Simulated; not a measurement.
# H on Al(111): change of the work function

Aim: the work function of Al(111) at several coverages of H (fcc site), and the dipole that each adsorbate carries.

Method: plane-wave DFT, PBE, built-in PAW (set soft_1); PAW set soft_1.

## (1) Set-up

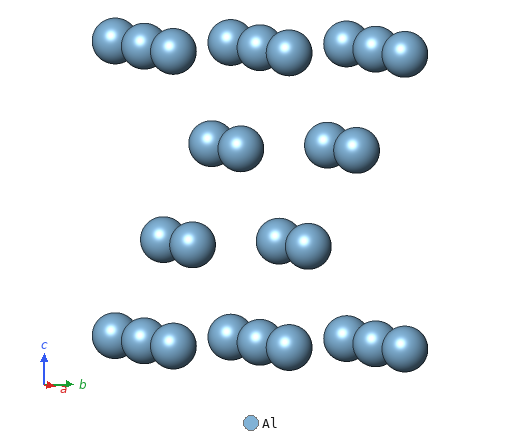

The starting structure, seen from the side, with the c axis up (aluminium light blue). 2×2×1 cells are drawn. Some periodic images of atoms are drawn too.

The cell holds 4 atoms: 4 Al. Its edges and angles: a = 2.864 Å, b = 2.864 Å, c = 25.015 Å, α = 90.0°, β = 90.0°, γ = 60.0°. Vacuum lies along c.

As a file:

```cif
data_structure
_symmetry_space_group_name_H-M 'P 1'
_symmetry_Int_Tables_number 1
_cell_length_a 2.8638
_cell_length_b 2.8638
_cell_length_c 25.0148
_cell_angle_alpha 90.000
_cell_angle_beta 90.000
_cell_angle_gamma 60.000
_cell_volume 177.67
loop_
_atom_site_label
_atom_site_type_symbol
_atom_site_fract_x
_atom_site_fract_y
_atom_site_fract_z
_atom_site_occupancy
Al1 Al 0.00000 0.00000 0.35979 1
Al2 Al 0.33333 0.33333 0.45326 1
Al3 Al 0.66667 0.66667 0.54674 1
Al4 Al 0.00000 0.00000 0.64021 1
```

## (2) The clean slab

The bare slab comes first, as the zero from which every change is counted. The two lowest layers are held at bulk places and the upper ones relax. The dipole correction removes the false field that a one-sided slab makes across the periodic vacuum, so each face gets a flat vacuum level of its own.

Contents of input.yaml:

```yaml
crystal:
  lattice:
    - [2.8637824638, 0.0, 0.0]
    - [1.4318912319, 2.4801083646, 0.0]
    - [0.0, 0.0, 25.0148057707]
  atoms:
    - { symbol: Al, position: [0.0, 0.0, 0.3597869231] }
    - { symbol: Al, position: [0.3333333333, 0.3333333333, 0.4532623077] }
    - { symbol: Al, position: [0.6666666667, 0.6666666667, 0.5467376923] }
    - { symbol: Al, position: [0.0, 0.0, 0.6402130769] }
kpoints:
  mp_grid: { grid: [12, 12, 1] }
hamiltonian:
  xc: pbe
  pseudopotentials: { kind: paw, paw: { folder: soft_1 } }
scf:
  occupations: { method: fermi_dirac, width: 0.1 }
  convergence: { dr2_threshold: 1.0e-08 }
efield:
  axis: 3
  dipole_correction: true
  ramp_position: 0.97
  ramp_width: 0.06
relax:
  f_tol: 0.02
  max_steps: 60
  constraints: [{ sites: [0, 1] }]
output:
  write_potential: true
  write_density: true
  volumetric_format: npy
```

On the command line:

```bash
$ dft run input.yaml --threads 2 --pin off --max-ram 4096MiB --backend cpu --events-out ev --progress --plain --runs-dir out
```

Numbers of over 12 decimals in the logs are rounded to 6 here.

Log:

```text
Engine: dft, aarch64-unknown-linux-gnu
Pseudopotentials: kind: paw
Pseudopotential: Al, paw, valence charge 3, recommended cutoff 420 eV (normal), soft_1/Al.paw
Functional definition: PBE
  parameter kappa = 0.804
  parameter beta = 0.066725
  exchange = pbe_x(kappa = kappa, mu = beta*pi^2/3)
  correlation = pbe_c(beta = beta)
Crystal: 4 atoms, lattice volume = 177.667 Å³
Basis set: ecut = 420 eV, 3467 PW (Γ), exchange–correlation on 40×40×360 points (8 copies of the dense FFT grid, shifted against one another)
Bands: 10, of which v1, the nominal top of the filled ones, is band 6 counted from 1 (5 counted from 0)
Symmetry: 6 space group operations
k-points: 19 of 144 (time reversal used)
Non-local potential: Al, projectors of the file, l = 0: 2, l = 1: 2, l = 2: 1
PAW form: soft (Blöchl's): semilocal exchange-correlation on the pseudo side does not see the compensation charge
PAW one-centre angular grid: Al, 110 points (default); XC on 64 Gauss nodes
Initial density: superposition of atomic densities (neutral atoms: chi_scale 0, normalization atom)
Initial wavefunctions: pseudopotential atomic-orbital guess
Functional: x = pbe(κ = 0.804, μ = 0.219515), c = pbe(β = 0.066725)
SCF iter   1: F=—  HF=-2149.892272 eV  |F-HF|=—  |Δ(HF+E_count)|=         —  Δρ=1.74e-2  dr2=4.45e0  ethr=3.10e-3  p=0.000 e·Å  D=3.44e-15 V/Å  ΔV_dip=-0.00 eV  dr2_dipole=1.92e-6  V_vac-E_F(+/−)=6.46/6.46 eV  ⟨swp⟩=9.1  Hψ=1823  notcnv=0
efield: sawtooth ramp at fractional position 0.9700 (set: `efield.ramp_position`, or a place that a band, a saddle search or an elastic batch's reference lends), width 0.0600; the density the first Hamiltonian is built on has a dipole p = 0.000 e·Å; the dipole correction subtracts the counter field D = 3.44e-15 V/Å, which shifts the + side's vacuum level by -0.00 eV against the − side's; the planar-averaged density in the ramp window peaks in size at 2.1e-8 e/Å³
preconditioner: auto → LDOS  [metal: Δε(μ)=0.103 eV  Ē_g=6.798 eV  σ=0.100 eV  W_gap=0.25  n_scr=12 (ndim 8)  ℏωp=9.7 eV  f_vac=0.496  D(μ)=1.85/eV (n_scr^D=10)  β→1.0]
SCF iter   2: F=—  HF=-2149.271364 eV  |F-HF|=—  |Δ(HF+E_count)|=   6.21e-1  Δρ=6.71e-3  dr2=1.34e-1  ethr=3.10e-3  p=-0.000 e·Å  D=-1.14e-4 V/Å  ΔV_dip=0.00 eV  dr2_dipole=5.05e-6  V_vac-E_F(+/−)=4.28/4.28 eV  ⟨swp⟩=3.2  Hψ=511  notcnv=0
SCF iter   3: F=—  HF=-2149.287404 eV  |F-HF|=—  |Δ(HF+E_count)|=   1.60e-2  Δρ=1.81e-3  dr2=3.77e-2  ethr=1.12e-3  p=-0.000 e·Å  D=-3.21e-5 V/Å  ΔV_dip=0.00 eV  dr2_dipole=2.75e-7  V_vac-E_F(+/−)=4.34/4.34 eV  ⟨swp⟩=2.4  Hψ=354  notcnv=0
SCF iter   4: F=—  HF=-2149.281725 eV  |F-HF|=—  |Δ(HF+E_count)|=   5.68e-3  Δρ=5.10e-4  dr2=4.40e-3  ethr=3.14e-4  p=-0.000 e·Å  D=-1.65e-5 V/Å  ΔV_dip=0.00 eV  dr2_dipole=6.36e-9  V_vac-E_F(+/−)=4.17/4.17 eV  ⟨swp⟩=2.1  Hψ=337  notcnv=0
SCF iter   5: F=—  HF=-2149.281232 eV  |F-HF|=—  |Δ(HF+E_count)|=   4.93e-4  Δρ=1.49e-4  dr2=2.21e-4  ethr=3.67e-5  p=-0.000 e·Å  D=-7.75e-6 V/Å  ΔV_dip=0.00 eV  dr2_dipole=2.23e-10  V_vac-E_F(+/−)=4.09/4.09 eV  ⟨swp⟩=2.3  Hψ=321  notcnv=0
SCF iter   6: F=—  HF=-2149.281230 eV  |F-HF|=—  |Δ(HF+E_count)|=   2.19e-6  Δρ=2.47e-5  dr2=5.61e-6  ethr=1.84e-6  p=-0.000 e·Å  D=-2.09e-6 V/Å  ΔV_dip=0.00 eV  dr2_dipole=2.38e-12  V_vac-E_F(+/−)=4.06/4.06 eV  ⟨swp⟩=2.5  Hψ=302  notcnv=0
SCF iter   7: F=—  HF=-2149.281270 eV  |F-HF|=—  |Δ(HF+E_count)|=   4.03e-5  Δρ=4.80e-6  dr2=1.46e-7  ethr=4.67e-8  p=-0.000 e·Å  D=-4.51e-7 V/Å  ΔV_dip=0.00 eV  dr2_dipole=1.44e-11  V_vac-E_F(+/−)=4.05/4.05 eV  ⟨swp⟩=2.4  Hψ=309  notcnv=0
SCF iter   8: F=-2149.281270 eV  HF=-2149.281270 eV  |F-HF|=4.27e-9  |Δ(HF+E_count)|=   7.51e-8  Δρ=6.69e-7  dr2=1.31e-9  ethr=8.33e-11  p=-0.000 e·Å  D=-6.20e-8 V/Å  ΔV_dip=0.00 eV  dr2_dipole=1.56e-12  V_vac-E_F(+/−)=4.05/4.05 eV  ⟨swp⟩=10.4  Hψ=1395  notcnv=0
SCF 1 converged in 8 iterations: F = -2149.281270 eV  dr2 = 1.31e-9
  greatest PAW one-centre occupation: 0.463 electrons in one spin orbital (limit 2), on the Al atom at site 0 (counted from 0), in its partial waves of l = 0
relax step   1: F+E_penalty+E_count = -2149.28127027 eV  Δ(F+E_penalty+E_count) = +0.000e0 eV  max|allowed force component| = 1.323e-1 eV/Å  Δτ_max = 0.0000 Å  (8 SCF iters, accepted)
Initial density: handed on by an earlier stage of this run
Initial wavefunctions: those handed on with the density
iter 1 solved again at ethr=3.36e-4 eV; its pass at ethr=3.10e-3 eV (dr2=4.04e-2 eV) is discarded
SCF iter   1: F=—  HF=-2149.287734 eV  |F-HF|=—  |Δ(HF+E_count)|=         —  Δρ=1.35e-3  dr2=3.92e-2  ethr=3.36e-4  p=-0.000 e·Å  D=-6.38e-8 V/Å  ΔV_dip=0.00 eV  dr2_dipole=4.78e-3  V_vac-E_F(+/−)=4.05/4.05 eV  ⟨swp⟩=1.1  Hψ=1141  notcnv=0
efield: sawtooth ramp at fractional position 0.9700 (set: `efield.ramp_position`, or a place that a band, a saddle search or an elastic batch's reference lends), width 0.0600; the density the first Hamiltonian is built on has a dipole p = -0.000 e·Å; the dipole correction subtracts the counter field D = -6.38e-8 V/Å, which shifts the + side's vacuum level by +0.00 eV against the − side's; the planar-averaged density in the ramp window peaks in size at 1.4e-7 e/Å³
preconditioner: auto → LDOS  [metal: Δε(μ)=0.062 eV  Ē_g=6.503 eV  σ=0.100 eV  W_gap=0.15  n_scr=12 (ndim 8)  ℏωp=9.7 eV  f_vac=0.521  D(μ)=1.95/eV (n_scr^D=10)  β→1.0]
SCF iter   2: F=—  HF=-2149.284586 eV  |F-HF|=—  |Δ(HF+E_count)|=   3.15e-3  Δρ=4.32e-4  dr2=1.30e-3  ethr=3.27e-4  p=0.000 e·Å  D=4.44e-6 V/Å  ΔV_dip=-0.00 eV  dr2_dipole=2.66e-4  V_vac-E_F(+/−)=4.03/4.03 eV  ⟨swp⟩=1.9  Hψ=250  notcnv=0
SCF iter   3: F=—  HF=-2149.284450 eV  |F-HF|=—  |Δ(HF+E_count)|=   1.35e-4  Δρ=2.01e-4  dr2=3.24e-4  ethr=1.08e-5  p=0.000 e·Å  D=4.99e-5 V/Å  ΔV_dip=-0.00 eV  dr2_dipole=1.57e-6  V_vac-E_F(+/−)=4.02/4.02 eV  ⟨swp⟩=2.5  Hψ=347  notcnv=0
SCF iter   4: F=—  HF=-2149.284416 eV  |F-HF|=—  |Δ(HF+E_count)|=   3.38e-5  Δρ=2.11e-5  dr2=3.46e-6  ethr=2.70e-6  p=0.000 e·Å  D=7.20e-5 V/Å  ΔV_dip=-0.00 eV  dr2_dipole=1.22e-7  V_vac-E_F(+/−)=4.02/4.02 eV  ⟨swp⟩=2.1  Hψ=261  notcnv=0
SCF iter   5: F=—  HF=-2149.284426 eV  |F-HF|=—  |Δ(HF+E_count)|=   9.68e-6  Δρ=7.11e-6  dr2=1.81e-7  ethr=2.88e-8  p=0.000 e·Å  D=6.53e-5 V/Å  ΔV_dip=-0.00 eV  dr2_dipole=9.03e-9  V_vac-E_F(+/−)=4.02/4.02 eV  ⟨swp⟩=2.3  Hψ=341  notcnv=0
SCF iter   6: F=-2149.284426 eV  HF=-2149.284426 eV  |F-HF|=4.06e-9  |Δ(HF+E_count)|=   1.29e-7  Δρ=1.34e-6  dr2=9.98e-9  ethr=8.33e-11  p=0.000 e·Å  D=5.93e-5 V/Å  ΔV_dip=-0.00 eV  dr2_dipole=6.62e-11  V_vac-E_F(+/−)=4.02/4.02 eV  ⟨swp⟩=10.2  Hψ=1363  notcnv=0
SCF 2 converged in 6 iterations: F = -2149.284426 eV  dr2 = 9.98e-9
  greatest PAW one-centre occupation: 0.463 electrons in one spin orbital (limit 2), on the Al atom at site 3 (counted from 0), in its partial waves of l = 0
relax step   2: F+E_penalty+E_count = -2149.28442617 eV  Δ(F+E_penalty+E_count) = -3.156e-3 eV  max|allowed force component| = 5.714e-2 eV/Å  Δτ_max = 0.0624 Å  (6 SCF iters, accepted)
SCF iter   1: F=—  HF=-2149.284808 eV  |F-HF|=—  |Δ(HF+E_count)|=         —  Δρ=2.16e-4  dr2=1.08e-3  ethr=4.14e-5  p=0.000 e·Å  D=5.93e-5 V/Å  ΔV_dip=-0.00 eV  dr2_dipole=1.88e-4  V_vac-E_F(+/−)=4.02/4.02 eV  ⟨swp⟩=2.6  Hψ=658  notcnv=0
efield: sawtooth ramp at fractional position 0.9700 (set: `efield.ramp_position`, or a place that a band, a saddle search or an elastic batch's reference lends), width 0.0600; the density the first Hamiltonian is built on has a dipole p = 0.000 e·Å; the dipole correction subtracts the counter field D = 5.93e-5 V/Å, which shifts the + side's vacuum level by -0.00 eV against the − side's; the planar-averaged density in the ramp window peaks in size at 4.1e-8 e/Å³
preconditioner: auto → LDOS  [metal: Δε(μ)=0.067 eV  Ē_g=6.492 eV  σ=0.100 eV  W_gap=0.16  n_scr=12 (ndim 8)  ℏωp=9.7 eV  f_vac=0.520  D(μ)=1.91/eV (n_scr^D=10)  β→1.0]
SCF iter   2: F=—  HF=-2149.284702 eV  |F-HF|=—  |Δ(HF+E_count)|=   1.06e-4  Δρ=1.29e-4  dr2=8.56e-5  ethr=8.97e-6  p=0.000 e·Å  D=7.34e-5 V/Å  ΔV_dip=-0.00 eV  dr2_dipole=7.88e-7  V_vac-E_F(+/−)=4.02/4.02 eV  ⟨swp⟩=1.3  Hψ=348  notcnv=0
SCF iter   3: F=—  HF=-2149.284709 eV  |F-HF|=—  |Δ(HF+E_count)|=   6.56e-6  Δρ=2.30e-5  dr2=1.01e-5  ethr=7.13e-7  p=-0.000 e·Å  D=-1.96e-5 V/Å  ΔV_dip=0.00 eV  dr2_dipole=1.88e-6  V_vac-E_F(+/−)=4.02/4.02 eV  ⟨swp⟩=2.9  Hψ=390  notcnv=0
SCF iter   4: F=—  HF=-2149.284707 eV  |F-HF|=—  |Δ(HF+E_count)|=   1.70e-6  Δρ=5.46e-6  dr2=6.36e-7  ethr=8.38e-8  p=-0.000 e·Å  D=-4.15e-5 V/Å  ΔV_dip=0.00 eV  dr2_dipole=1.03e-7  V_vac-E_F(+/−)=4.02/4.02 eV  ⟨swp⟩=1.4  Hψ=227  notcnv=0
SCF iter   5: F=—  HF=-2149.284707 eV  |F-HF|=—  |Δ(HF+E_count)|=   1.57e-8  Δρ=9.41e-7  dr2=2.53e-9  ethr=8.33e-11  p=-0.000 e·Å  D=-4.70e-5 V/Å  ΔV_dip=0.00 eV  dr2_dipole=3.95e-10  V_vac-E_F(+/−)=4.02/4.02 eV  ⟨swp⟩=8.6  Hψ=1451  notcnv=0
SCF iter   6: F=-2149.284707 eV  HF=-2149.284707 eV  |F-HF|=3.45e-10  |Δ(HF+E_count)|=   1.17e-8  Δρ=2.35e-7  dr2=2.92e-10  ethr=2.11e-11  p=-0.000 e·Å  D=-5.11e-5 V/Å  ΔV_dip=0.00 eV  dr2_dipole=6.86e-11  V_vac-E_F(+/−)=4.02/4.02 eV  ⟨swp⟩=6.2  Hψ=1152  notcnv=0
SCF 3 converged in 6 iterations: F = -2149.284707 eV  dr2 = 2.92e-10
relax step   3: F+E_penalty+E_count = -2149.28470693 eV  Δ(F+E_penalty+E_count) = -2.808e-4 eV  max|allowed force component| = 2.477e-3 eV/Å  Δτ_max = 0.0093 Å  (6 SCF iters, accepted)
NSCF: frozen V_eff on 19 k-points
the band table was solved once a step of the walk had ended and its energy, with any forces and stress, was formed, with the checks that follow a solve (1970 applications of the Hamiltonian). They found nothing against the state; the energy, forces and stress were not computed again (output.eigenvalues in the input reference)
SCF converged after 6 iterations
Free energy (F): -2149.284707 eV
Harris-Foulkes:  -2149.284707 eV  (|F-HF|=3.45e-10)
Internal energy: -2149.222198 eV  (E = F + TS)
E sigma→0 (E₀):  -2149.253453 eV
Entropy (-TS):   -0.062509 eV (-15.627 meV/atom)
Fermi energy:    0.476011 eV
Dipole field:    D = -0.000063 V/Å  (p = -0.000062 e·Å, saw-weighted, corrected)
Work function:   Φ+ = 4.0200 eV   Φ− = 4.0184 eV
Levels:          The Fermi level and band energies are counted from a zero that moves with the ramp; work functions are not
--- Per-component energies (eV) ---
  E_band       = -44.447967
  E_kinetic    = 86.551425
  E_local      = -3012.627425  (includes V_loc(G=0)·N_el)
  E_nonlocal   = 40.274603
  E_hartree    = 1484.509197
  E_xc         = -148.583350
  E_vxc        = -113.747655  (∫ρ·V_xc dr)
  E_paw        = -1877.520906  (= ΣΔE_a)
  E_vpaw       = -13.917376  (= ΣTr[D̂ρ^β])
  E_aug_tail   = -0.000009  (compensation charges beyond the density's cutoff)
  E_efield     = 0.000000  (sawtooth field / dipole correction)
  E_vefield    = -0.000021  (∫n·V_field dr)
  E_ewald      = 1278.174266
  E_smearing   = -0.062509  (= −TS)
  E_closure    = 0.000000  (closes the sum)
  Σ components = -2149.284707   (vs F -2149.284707, Δ=0.00e0)
--- Forces (eV/Å), atoms counted from 1 ---
  atom   1  Al    -0.00000000     0.00000000     0.01109406
  atom   2  Al     0.00000000     0.00000000    -0.01209667
  atom   3  Al     0.00000000    -0.00000000    -0.00147309
  atom   4  Al     0.00000000    -0.00000000     0.00247728
  max |Σ_I F_I| component: 1.57e-6 eV/Å
--- Band table (eV; the first three rows and the last of 19) ---
  k-point 0: bands = ["-10.3237", "-9.2301", "-7.6221", "-5.3483", "-2.8903", "0.0371", "2.5898", "4.0104", "4.4317", "5.4461"]
  k-point 1: bands = ["-10.1572", "-9.0644", "-7.4577", "-5.1840", "-2.7340", "0.1928", "2.7450", "4.1736", "4.5978", "5.6075"]
  k-point 2: bands = ["-9.6588", "-8.5687", "-6.9657", "-4.6934", "-2.2658", "0.6532", "3.1892", "4.6387", "5.0761", "5.6462"]
  k-point 18: bands = ["-2.6090", "-2.5315", "-2.5310", "-1.6046", "-1.6004", "-1.4779", "-0.1671", "-0.1667", "0.8291", "2.3609"]
--- Relaxed structure (3 steps of the walk, 3 accepted, 0 SCFs on fresh bases) ---
  F+E_penalty+E_count = -2149.28470693 eV   max|allowed force component| = 2.477e-3 eV/Å
  atoms:
    - { symbol: Al, position: [0.0, 0.0, 0.3597869231] }
    - { symbol: Al, position: [0.333333, 0.333333, 0.453262] }
    - { symbol: Al, position: [0.666667, 0.666667, 0.544616] }
    - { symbol: Al, position: [0, 0, 0.637885] }
```

It took 6.2 s on 2 threads of Arm Neoverse V1, shared host; peak memory 0.35 GiB.

The steps of the relaxation:

```tsv
step	energy less that of the first step (eV)	largest force component (eV/Å)
1	0.0000	0.1323
2	-0.0032	0.0571
3	-0.0034	0.0025
```

The run keeps the 6 symmetry operations that it works with, so distortions that break them were not tested.

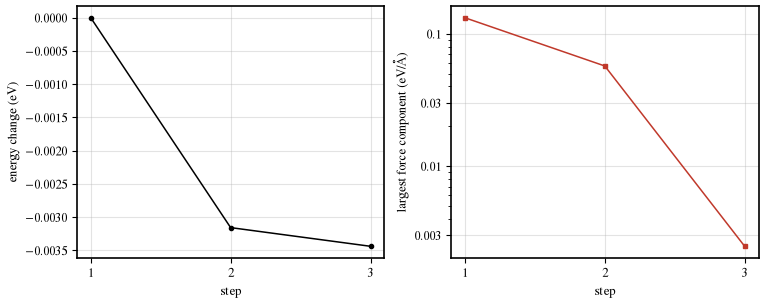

Energy and largest force along the relaxation.

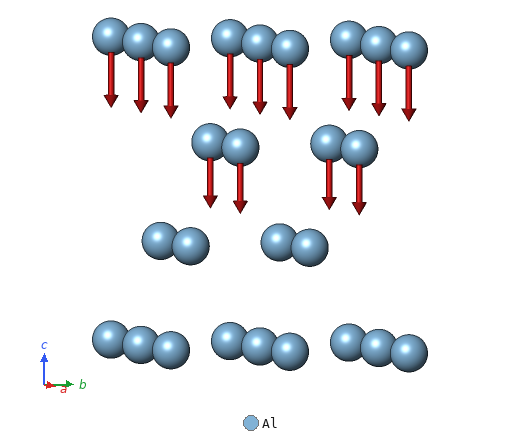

Displacements in the relaxation, exaggerated; the longest in the cell stands for 0.06 Å. 2×2×1 cells are drawn. Some periodic images of atoms are drawn too.

The atoms that moved most (Å):

```tsv
atom	dx	dy	dz	length
Al4	0.000	0.000	-0.058	0.058
Al3	0.000	0.000	-0.053	0.053
```

Final coordinates:

```xyz
4
Lattice="2.8638 0.0000 0.0000 1.4319 2.4801 0.0000 0.0000 0.0000 25.0148" Properties=species:S:1:pos:R:3
Al    0.0000    0.0000    9.0000
Al    1.4319    0.8267   11.3383
Al    2.8638    1.6534   13.6235
Al    0.0000    0.0000   15.9566
```

Numbers from this step:

```yaml
energy_at_zero_smearing: -2149.2535 eV
work_function_upper_face: 4.020 eV
dipole_along_the_normal: -6.18e-5 e·Å
```

Running mean over 2.338 Å of the planar mean; the ramp of the sawtooth is left out. The electron's electrostatic potential energy less the Fermi level by z:

```tsv
z (Å)	electron's electrostatic potential energy less the Fermi level (eV)
4	4.02
5	4.01
6	3.92
7	2.91
8	-1.000
9	-3.91
10	-4.08
11	-4.11
12	-4.28
13	-4.27
14	-4.12
15	-4.10
16	-3.88
17	-0.823
18	3.02
19	3.93
20	4.01
21	4.02
```

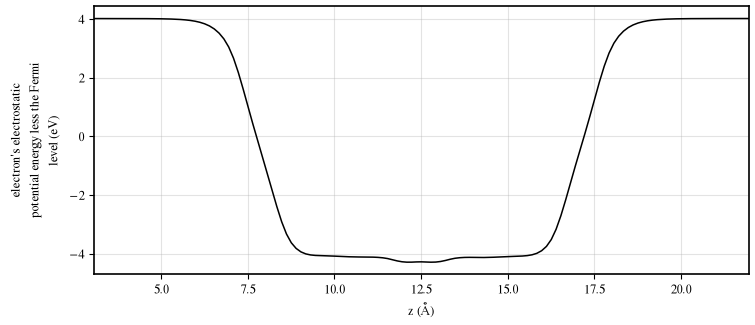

Electron's electrostatic potential energy less the Fermi level, plotted against z.

The relaxation took 3 steps and lowered the energy by 0.0034 eV; the largest force on the free atoms ends at 0.0025 eV/Å.

The work function of the upper face is 4.02 eV.

(Continued in part 2 of 4.)

[Logs are printed without paths, hosts, clocks, repeated set-up lines and the standing remarks that a program may print on its own settings, such as how far it seeks lower states.]

[Hosts, paths, dates, database ids (printed as entryN), source tags and the programs' standing remarks are cut or masked in the printed files.]

[Maps of the electrostatic potential energy from the program leave out the sawtooth potential of an applied field or a dipole correction, so their vacuum need not be flat; planar profiles and work functions include it.]
